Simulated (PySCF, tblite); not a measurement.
# CH₆OSi: metal-cation adducts, NMR shifts, part 3 of 4

tblite 0.8.0 and PySCF 2.14.0. Atoms count from 0.

## Step 15: Harmonic vibrations (CH6KOSi+): PBE0-D3(BJ)/def2-SVP

The job: settings as JSON, then the geometry in Å.

```
{"job": {"xc": "PBE0", "basis": "def2-SVP", "d3": "d3bj", "grid": 2, "kind": "hessian"}, "charge": 1, "multiplicity": 1}
C      1.347530    -0.197065     0.078933
O      0.177830    -0.370552    -0.714119
Si    -1.320537     0.153298    -0.093838
H      2.217876    -0.577830    -0.476191
H      1.523362     0.867961     0.303306
H      1.273498    -0.755514     1.026569
H     -1.638320    -0.597253     1.149738
H     -2.252083    -0.202596    -1.205403
H     -1.280720     1.621382     0.139041
K      0.170905    -1.437210    -3.066513
```

Log:

```text
coarse grid: 9928 points
cycle   1  E = -1005.4299796650  dE =  1.786e-01  |g| = 5.812e-01  |ddm| = 2.858e+00
cycle   2  E = -1005.3166154700  dE =  1.134e-01  |g| = 9.560e-01  |ddm| = 1.154e+00
cycle   3  E = -1005.4933296210  dE = -1.767e-01  |g| = 4.925e-02  |ddm| = 7.929e-01
cycle   4  E = -1005.4938550896  dE = -5.255e-04  |g| = 8.887e-03  |ddm| = 5.605e-02
cycle   5  E = -1005.4938764384  dE = -2.135e-05  |g| = 1.831e-03  |ddm| = 1.449e-02
cycle   6  E = -1005.4938774234  dE = -9.849e-07  |g| = 1.822e-04  |ddm| = 2.631e-03
final grid: 79256 points
cycle   7  E = -1005.5433013926  dE = -1.496e-05  |g| = 7.498e-03  |ddm| = 1.622e-02
cycle   8  E = -1005.5432897189  dE =  1.167e-05  |g| = 1.094e-02  |ddm| = 1.192e-02
cycle   9  E = -1005.5433122735  dE = -2.255e-05  |g| = 9.282e-04  |ddm| = 7.420e-03
cycle  10  E = -1005.5433124781  dE = -2.045e-07  |g| = 9.147e-05  |ddm| = 8.847e-04
cycle  11  E = -1005.5433124800  dE = -1.933e-09  |g| = 1.891e-05  |ddm| = 9.573e-05
cycle  12  E = -1005.5433124801  dE = -1.044e-10  |g| = 2.521e-06  |ddm| = 2.621e-05
cycle  13  E = -1005.5433124801  dE = -3.183e-12  |g| = 4.884e-07  |ddm| = 4.399e-06
converged SCF energy = -1005.5433124801

mode    cm-1
  1      63.8
  2      93.7
  3     128.4
  4     154.4
  5     168.5
  6     265.4
  7     702.9
  8     712.3
  9     763.9
 10     924.2
 11     944.2
 12     962.6
 13    1123.1
 14    1172.4
 15    1203.8
 16    1470.4
 17    1475.0
 18    1485.1
 19    2239.9
 20    2274.7
 21    2285.1
 22    3041.7
 23    3141.8
 24    3153.8
ZPE 179.148  H(298)-E 200.795  G(298)-E 95.109 kJ/mol  S 354.47 J/(mol K)
```

Wall time 89 s (1 thread of Arm Neoverse V2, shared host); peak memory 1.5 GiB.

Zero-point energy 179.15 kJ/mol (xTB gave 169.10).

## Step 16: Single point (CH6KOSi+): wB97X-D3(BJ)/def2-TZVP

Geometry: PBE0-D3(BJ)/def2-SVP.

The job, as its differences from that of step 15:

```diff
@@ -1,2 +1,2 @@
-{"job": {"xc": "PBE0", "basis": "def2-SVP", "d3": "d3bj", "grid": 2, "kind": "hessian"}, "charge": 1, "multiplicity": 1}
+{"job": {"kind": "sp", "xc": "wB97X", "basis": "def2-TZVP", "d3": "d3bj", "grid": 2}, "charge": 1, "multiplicity": 1}
 C      1.347530    -0.197065     0.078933
```

Log:

```text
coarse grid: 9928 points
cycle   1  E = -1006.2742007637  dE =  1.851e-01  |g| = 6.390e-01  |ddm| = 2.142e+00
cycle   2  E = -1006.2646814607  dE =  9.519e-03  |g| = 7.284e-01  |ddm| = 6.124e-01
cycle   3  E = -1006.3518797350  dE = -8.720e-02  |g| = 4.577e-02  |ddm| = 3.239e-01
cycle   4  E = -1006.3523989830  dE = -5.192e-04  |g| = 1.588e-02  |ddm| = 4.881e-02
cycle   5  E = -1006.3524588562  dE = -5.987e-05  |g| = 3.193e-03  |ddm| = 1.399e-02
cycle   6  E = -1006.3524620351  dE = -3.179e-06  |g| = 9.887e-04  |ddm| = 3.610e-03
final grid: 79256 points
cycle   7  E = -1006.3494859178  dE = -4.105e-05  |g| = 4.450e-03  |ddm| = 1.726e-02
cycle   8  E = -1006.3494855157  dE =  4.020e-07  |g| = 4.664e-03  |ddm| = 3.821e-03
cycle   9  E = -1006.3494888783  dE = -3.363e-06  |g| = 3.492e-04  |ddm| = 1.945e-03
cycle  10  E = -1006.3494889034  dE = -2.511e-08  |g| = 1.062e-04  |ddm| = 3.146e-04
cycle  11  E = -1006.3494889062  dE = -2.851e-09  |g| = 2.547e-05  |ddm| = 8.301e-05
converged SCF energy = -1006.3494889062
```

Run time: 4.6 s. Hardware: 1 thread of Arm Neoverse V2, shared host; peak memory 0.74 GiB.

## Step 17: Optimising the geometry with GFN2-xTB

This step treats CH₆LiOSi+, `CO[SiH3].[Li+]`.

The job: settings as JSON, then the geometry in Å.

```
{"job": {"kind": "relax", "xc": "GFN2-xTB", "basis": "xTB"}, "charge": 1, "multiplicity": 1}
C      1.376500    -0.193200     0.089900
O      0.169300    -0.330100    -0.663400
Si    -1.299200     0.136700    -0.098800
H      2.198500    -0.560400    -0.520400
H      1.569000     0.869200     0.341500
H      1.321000    -0.749600     1.039500
H     -1.687000    -0.562400     1.151400
H     -2.272200    -0.181500    -1.175800
H     -1.328100     1.610200     0.170400
Li     0.171600    -1.202600    -2.481100
```

Log:

```text
step      E/eV     max force
  0    -297.53239    2.030
  1    -297.60542    0.868
  2    -297.64081    0.439
  3    -297.66151    0.425
  4    -297.70004    0.733
  5    -297.72689    0.699
  6    -297.74713    0.446
  7    -297.76027    0.303
  8    -297.76631    0.229
  9    -297.77167    0.174
 10    -297.77426    0.116
 11    -297.77542    0.086
 12    -297.77619    0.074
 13    -297.77689    0.088
 14    -297.77775    0.116
 15    -297.77860    0.098
 16    -297.77930    0.070
 17    -297.77993    0.073
 18    -297.78062    0.094
 19    -297.78133    0.118
 20    -297.78197    0.109
 21    -297.78257    0.077
 22    -297.78324    0.102
 23    -297.78402    0.102
 24    -297.78470    0.064
 25    -297.78509    0.042
 26    -297.78533    0.048
 27    -297.78556    0.052
 28    -297.78579    0.061
 29    -297.78601    0.073
 30    -297.78624    0.063
 31    -297.78650    0.044
 32    -297.78675    0.052
 33    -297.78694    0.040
 34    -297.78707    0.028
 35    -297.78715    0.027
 36    -297.78722    0.022
 37    -297.78727    0.022
 38    -297.78732    0.020
 39    -297.78740    0.027
 40    -297.78753    0.042
 41    -297.78768    0.042
 42    -297.78779    0.026
 43    -297.78782    0.010
 44    -297.78782    0.007
```

Relaxation path: (not every step is listed)

| step | energy from step 0 (eV) | largest force (eV/Å) |
| --- | --- | --- |
| 0 | 0.0000 | 2.0301 |
| 1 | -0.0730 | 0.8679 |
| 2 | -0.1084 | 0.4389 |
| 3 | -0.1291 | 0.4252 |
| 4 | -0.1676 | 0.7329 |
| 5 | -0.1945 | 0.6986 |
| 6 | -0.2147 | 0.4456 |
| 7 | -0.2279 | 0.3031 |
| 8 | -0.2339 | 0.2286 |
| 11 | -0.2430 | 0.0860 |
| 14 | -0.2454 | 0.1157 |
| 17 | -0.2475 | 0.0729 |
| 20 | -0.2496 | 0.1091 |
| 23 | -0.2516 | 0.1021 |
| 26 | -0.2529 | 0.0484 |
| 29 | -0.2536 | 0.0729 |
| 32 | -0.2544 | 0.0521 |
| 35 | -0.2548 | 0.0268 |
| 38 | -0.2549 | 0.0199 |
| 39 | -0.2550 | 0.0272 |
| 40 | -0.2551 | 0.0423 |
| 41 | -0.2553 | 0.0424 |
| 42 | -0.2554 | 0.0262 |
| 43 | -0.2554 | 0.0103 |
| 44 | -0.2554 | 0.0068 |

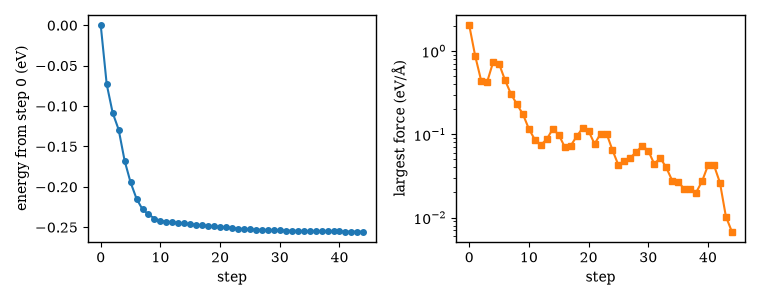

Energy and largest force along the relaxation.

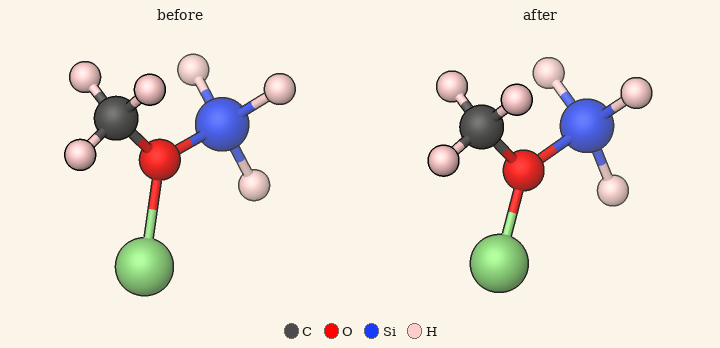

The geometry before (left) and after (right).

Close pairs (by a distance rule), those that changed most:

| bond | before (Å) | after (Å) | change (Å) |
| --- | --- | --- | --- |
| O1–Li9 | 2.016 | 1.784 | -0.232 |
| O1–Si2 | 1.641 | 1.703 | +0.062 |
| Si2–H8 | 1.498 | 1.459 | -0.039 |
| Si2–H6 | 1.484 | 1.459 | -0.025 |
| Si2–H7 | 1.486 | 1.467 | -0.019 |
| C0–H4 | 1.109 | 1.090 | -0.018 |
| C0–H5 | 1.102 | 1.090 | -0.012 |
| C0–H3 | 1.088 | 1.092 | +0.004 |

The next job starts from the end point, and lists it.

## Step 18: Infrared spectrum with GFN2-xTB

The job: settings as JSON, then the geometry in Å.

```
{"job": {"kind": "ir", "xc": "GFN2-xTB", "basis": "xTB"}, "charge": 1, "multiplicity": 1}
C      1.272380    -0.201164     0.031388
O      0.086966    -0.370509    -0.750321
Si    -1.354965     0.184097    -0.033561
H      2.137814    -0.571365    -0.521322
H      1.422457     0.854227     0.260442
H      1.184513    -0.755117     0.966256
H     -1.534519    -0.578074     1.197812
H     -2.204601    -0.195347    -1.168080
H     -1.184014     1.614306     0.199235
Li     0.393401    -1.144622    -2.328637
```

Log:

```text
mode    cm-1     km/mol
  1     119.1     56.12
  2     119.7     11.28
  3     139.9     24.84
  4     235.3     27.25
  5     281.1      5.39
  6     433.3     56.51
  7     553.9     52.42
  8     577.8    116.38
  9     669.0    303.43
 10     707.8    248.95
 11     767.6    160.43
 12     793.8    173.74
 13    1039.9    118.64
 14    1115.1      1.27
 15    1126.0     12.76
 16    1418.8      6.36
 17    1462.6     13.96
 18    1472.4     13.77
 19    2206.9    241.50
 20    2292.3    277.99
 21    2297.1    139.80
 22    2957.3     20.86
 23    2989.0      7.41
 24    2994.0      9.57
ZPE 172.081  H(298)-E 192.886  G(298)-E 94.674 kJ/mol  S 329.40 J/(mol K)
```

Which atoms move in the most intense modes:

| cm⁻¹ | km/mol | atoms |
| --- | --- | --- |
| 669 | 303.4 | O1 46 %, Si2 21 %, H7 16 % |
| 708 | 248.9 | H7 61 %, H6 16 %, H8 16 % |
| 768 | 160.4 | H8 46 %, H6 45 % |
| 794 | 173.7 | H7 33 %, H8 30 %, H6 30 % |
| 1040 | 118.6 | O1 52 %, C0 42 % |
| 2207 | 241.5 | H7 96 % |
| 2292 | 278.0 | H6 66 %, H8 30 % |
| 2297 | 139.8 | H8 66 %, H6 30 % |

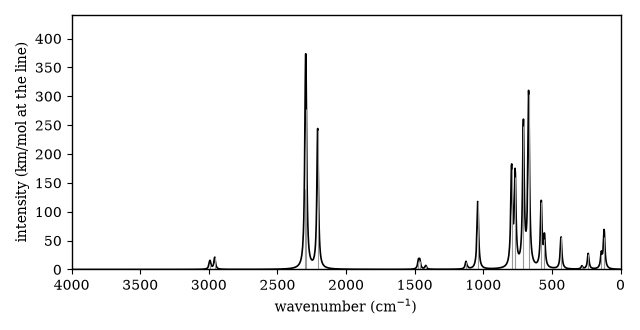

The infrared spectrum from these modes, unscaled. Lines are broadened to a width of 14 cm⁻¹ (Lorentzian).

## Step 19: Optimising the geometry at PBE0-D3(BJ)/def2-SVP

This step treats CH₆LiOSi+, `CO[SiH3].[Li+]`.

The job, as its differences from that of step 18:

```diff
@@ -1,2 +1,2 @@
-{"job": {"kind": "ir", "xc": "GFN2-xTB", "basis": "xTB"}, "charge": 1, "multiplicity": 1}
+{"job": {"xc": "PBE0", "basis": "def2-SVP", "d3": "d3bj", "grid": 1, "kind": "geom"}, "charge": 1, "multiplicity": 1}
 C      1.272380    -0.201164     0.031388
```

Log:

```text
step   0  E = -413.32946017  max force = 0.018989
step   1  E = -413.33306303  max force = 0.008972
step   2  E = -413.33354009  max force = 0.001064
step   3  E = -413.33356168  max force = 0.000627
step   4  E = -413.33356637  max force = 0.000122
optimisation converged
```

Run time: 7.8 s. Hardware: 1 thread of Arm Neoverse V2, shared host.

The steps of the relaxation:

| step | energy from step 0 (eV) | largest force component (eV/Å) |
| --- | --- | --- |
| 0 | 0.0000 | 0.9765 |
| 1 | -0.0980 | 0.4614 |
| 2 | -0.1110 | 0.0547 |
| 3 | -0.1116 | 0.0322 |
| 4 | -0.1117 | 0.0063 |

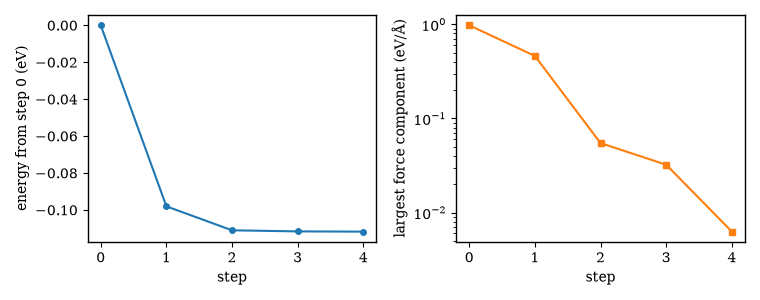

Energy and force, step by step.

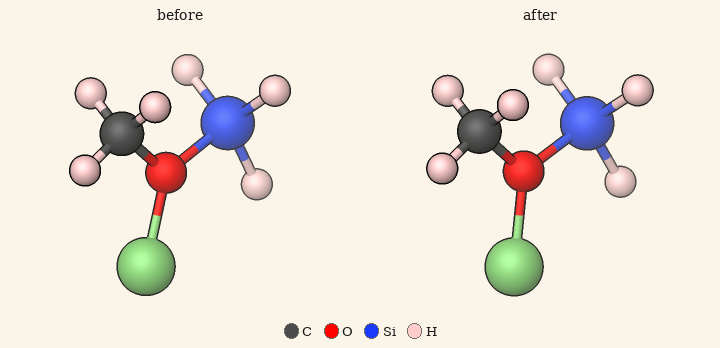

Before and after, at one scale.

Close pairs (by a distance rule), those that changed most:

| bond | before (Å) | after (Å) | change (Å) |
| --- | --- | --- | --- |
| O1–Si2 | 1.703 | 1.735 | +0.032 |
| Si2–H8 | 1.459 | 1.484 | +0.024 |
| Si2–H6 | 1.459 | 1.484 | +0.024 |
| Si2–H7 | 1.467 | 1.489 | +0.022 |
| O1–Li9 | 1.784 | 1.799 | +0.014 |
| C0–H5 | 1.090 | 1.101 | +0.010 |
| C0–H4 | 1.090 | 1.101 | +0.010 |
| C0–O1 | 1.430 | 1.439 | +0.009 |

The next job starts from the end point, and lists it.

| at the end point | value |
| --- | --- |
| point group (found at 0.08 Å tolerance) | Cs |
| rotational constants (GHz, main isotopes) | 10.200, 5.170, 3.666 |

## Step 20: Harmonic vibrations (CH6LiOSi+): PBE0-D3(BJ)/def2-SVP

The job: settings as JSON, then the geometry in Å.

```
{"job": {"xc": "PBE0", "basis": "def2-SVP", "d3": "d3bj", "grid": 2, "kind": "hessian"}, "charge": 1, "multiplicity": 1}
C      1.340158    -0.200897     0.056220
O      0.156120    -0.374524    -0.742221
Si    -1.344015     0.166728    -0.059216
H      2.209285    -0.577780    -0.501419
H      1.500140     0.865473     0.276955
H      1.253604    -0.765923     0.996792
H     -1.581372    -0.606441     1.184470
H     -2.293310    -0.180370    -1.152622
H     -1.234983     1.627666     0.174742
Li     0.212079    -1.120259    -2.378099
```

Log:

```text
coarse grid: 8592 points
cycle   1  E = -413.2201588890  dE =  2.378e-01  |g| = 5.774e-01  |ddm| = 2.742e+00
cycle   2  E = -413.1238312622  dE =  9.633e-02  |g| = 9.114e-01  |ddm| = 9.997e-01
cycle   3  E = -413.2817345751  dE = -1.579e-01  |g| = 5.423e-02  |ddm| = 6.761e-01
cycle   4  E = -413.2823878185  dE = -6.532e-04  |g| = 9.731e-03  |ddm| = 6.339e-02
cycle   5  E = -413.2824146077  dE = -2.679e-05  |g| = 1.862e-03  |ddm| = 1.556e-02
cycle   6  E = -413.2824155683  dE = -9.607e-07  |g| = 2.648e-04  |ddm| = 2.390e-03
final grid: 77424 points
cycle   7  E = -413.3335273126  dE = -4.488e-05  |g| = 4.469e-03  |ddm| = 1.836e-02
cycle   8  E = -413.3335261259  dE =  1.187e-06  |g| = 5.218e-03  |ddm| = 6.893e-03
cycle   9  E = -413.3335320435  dE = -5.918e-06  |g| = 6.492e-04  |ddm| = 3.684e-03
cycle  10  E = -413.3335321183  dE = -7.487e-08  |g| = 2.371e-04  |ddm| = 6.699e-04
cycle  11  E = -413.3335321299  dE = -1.155e-08  |g| = 2.425e-05  |ddm| = 1.773e-04
cycle  12  E = -413.3335321300  dE = -1.402e-10  |g| = 2.786e-06  |ddm| = 2.713e-05
cycle  13  E = -413.3335321300  dE =  2.046e-12  |g| = 6.394e-07  |ddm| = 4.880e-06
converged SCF energy = -413.3335321300

mode    cm-1
  1      93.4
  2     132.1
  3     141.7
  4     202.6
  5     238.2
  6     560.9
  7     691.8
  8     699.5
  9     772.5
 10     921.0
 11     937.8
 12     949.8
 13    1084.9
 14    1169.4
 15    1204.8
 16    1466.6
 17    1471.1
 18    1484.5
 19    2262.6
 20    2295.1
 21    2307.6
 22    3058.4
 23    3170.6
 24    3175.1
ZPE 182.383  H(298)-E 202.430  G(298)-E 104.880 kJ/mol  S 327.18 J/(mol K)
```

Wall time 59 s (1 thread of Arm Neoverse V2, shared host); peak memory 1.3 GiB.

Zero-point energy 182.38 kJ/mol (xTB gave 172.08).

## Step 21: Single point (CH₆LiOSi+): wB97X-D3(BJ)/def2-TZVP

Geometry: PBE0-D3(BJ)/def2-SVP.

The job, as its differences from that of step 20:

```diff
@@ -1,2 +1,2 @@
-{"job": {"xc": "PBE0", "basis": "def2-SVP", "d3": "d3bj", "grid": 2, "kind": "hessian"}, "charge": 1, "multiplicity": 1}
+{"job": {"kind": "sp", "xc": "wB97X", "basis": "def2-TZVP", "d3": "d3bj", "grid": 2}, "charge": 1, "multiplicity": 1}
 C      1.340158    -0.200897     0.056220
```

Log:

```text
coarse grid: 8592 points
cycle   1  E = -413.8451735567  dE =  2.582e-01  |g| = 6.382e-01  |ddm| = 2.059e+00
cycle   2  E = -413.8436235228  dE =  1.550e-03  |g| = 7.021e-01  |ddm| = 5.855e-01
cycle   3  E = -413.9237433603  dE = -8.012e-02  |g| = 5.092e-02  |ddm| = 2.951e-01
cycle   4  E = -413.9243801429  dE = -6.368e-04  |g| = 1.759e-02  |ddm| = 5.290e-02
cycle   5  E = -413.9244530894  dE = -7.295e-05  |g| = 3.264e-03  |ddm| = 1.451e-02
cycle   6  E = -413.9244566122  dE = -3.523e-06  |g| = 1.064e-03  |ddm| = 3.798e-03
final grid: 77424 points
cycle   7  E = -413.9220156847  dE = -1.164e-04  |g| = 3.341e-03  |ddm| = 2.086e-02
cycle   8  E = -413.9220172653  dE = -1.581e-06  |g| = 1.603e-03  |ddm| = 2.436e-03
cycle   9  E = -413.9220175927  dE = -3.274e-07  |g| = 8.804e-04  |ddm| = 9.950e-04
cycle  10  E = -413.9220177219  dE = -1.292e-07  |g| = 1.711e-04  |ddm| = 4.309e-04
cycle  11  E = -413.9220177283  dE = -6.388e-09  |g| = 3.701e-05  |ddm| = 1.110e-04
converged SCF energy = -413.9220177283
```

Wall time 3.7 s (1 thread of Arm Neoverse V2, shared host); peak memory 0.65 GiB.

## Step 22: Metal-cation adducts: wB97X-D3(BJ)/def2-TZVP

This step combines the energies above: geometries from PBE0-D3(BJ)/def2-SVP, zero-point and thermal terms from PBE0-D3(BJ)/def2-SVP.

The job: settings as JSON, then the geometry in Å.

```
{"job": {"kind": "mc", "partners": ["Au+", "K+", "Li+"], "geom": {"xc": "PBE0", "basis": "def2-SVP", "d3": "d3bj", "grid": 1}, "hess": 1, "level": {"xc": "wB97X", "basis": "def2-TZVP", "d3": "d3bj"}}, "charge": 0, "multiplicity": 1}
C      1.360214    -0.187044     0.095167
O      0.179989    -0.338790    -0.640419
Si    -1.316644     0.144334    -0.101981
H      2.200985    -0.575042    -0.499792
H      1.572228     0.873060     0.330183
H      1.332022    -0.747854     1.048324
H     -1.687408    -0.568206     1.162452
H     -2.283614    -0.190489    -1.180845
H     -1.337086     1.617071     0.171628
```

Output (the driver's rows laid out field by field):

```text
metal-cation adducts, wB97X-D3(BJ)/def2-TZVP // PBE0-D3(BJ)/def2-SVP

row 1
  formula                 CH6AuOSi
  charge                  1
  multiplicity            1
  smiles                  CO[SiH3].[Au+]
  kept                    yes
  pieces                  1
  point_group             C1
  partner                 Au+
  start_atom              1
  bound_to                1 O 2.092
  nearest                 1 O 2.092
  parent_bonds_kept       yes
  electronic              192.43
  enthalpy                190.26
  free_energy             158.67

row 2
  formula                 CH6KOSi
  charge                  1
  multiplicity            1
  smiles                  CO[SiH3].[K+]
  kept                    yes
  pieces                  1
  point_group             Cs
  partner                 K+
  start_atom              1
  bound_to                1 O 2.583
  nearest                 1 O 2.583
  parent_bonds_kept       yes
  electronic              83.41
  enthalpy                81.52
  free_energy             52.78

row 3
  formula                 CH6LiOSi
  charge                  1
  multiplicity            1
  smiles                  CO[SiH3].[Li+]
  kept                    yes
  pieces                  1
  point_group             Cs
  partner                 Li+
  start_atom              1
  bound_to                1 O 1.799
  nearest                 1 O 1.799
  parent_bonds_kept       yes
  electronic              165.07
  enthalpy                161.54
  free_energy             131.04
  partner_charge          0.931
```

Wall time 6.3 min (1 thread of Arm Neoverse V2, shared host).

Some single points behind these values are not shown above.

Energy given off on binding (kJ/mol, gas phase, 298 K for the thermal columns):

| partner | nearest atom | electronic | enthalpy | free energy |
| --- | --- | --- | --- | --- |
| Au+ | O1, 2.09 Å | 192.4 | 190.3 | 158.7 |
| K+ | O1, 2.58 Å | 83.4 | 81.5 | 52.8 |
| Li+ | O1, 1.80 Å | 165.1 | 161.5 | 131.0 |

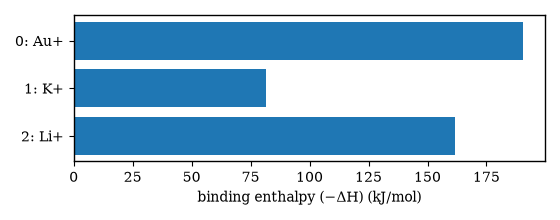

Energy given off on binding, as enthalpies.

(Part 3 of 4 ends here.)
